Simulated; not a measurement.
# Relaxing amorphous 74TiO₂–26ZrO₂ (mol %) with density-functional theory

Amorphous 74TiO₂–26ZrO₂ (mol %) at 3.89 g/cm³. 105 atoms were melted at 4000 K with the pair potential of Pedone and co-workers (2006) and cooled to 300 K at 50 K/ps. After that the atoms were relaxed with revPBE in the fixed cell. The plots compare the cell that the potential left with the relaxed one, as smoothed shares.

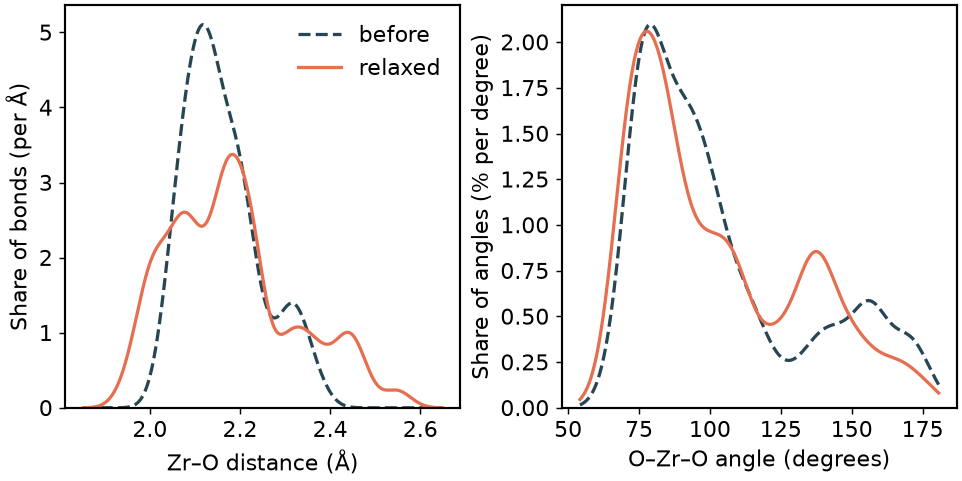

The mean Zr–O bond goes from 2.160 to 2.181 Å, and its spread from 0.082 to 0.139 Å. The O–Zr–O angles average 103.8° before and 102.3° after, with standard deviations of 30.3° and 29.4°. The relaxation frees 47 meV per atom. Three of the 9 Zr atoms end with another number of O neighbours.

Values given without a source come from calculations.

Run times and hardware (revPBE, Zr9Ti26O70, 105 atoms, k-mesh 1×1×1, cutoff 420 eV), all on 4 threads of Arm Neoverse N1, shared host:

| run | wall time |
| --- | --- |
| SCF | 47 s |
| relaxation of atoms | 16 min |
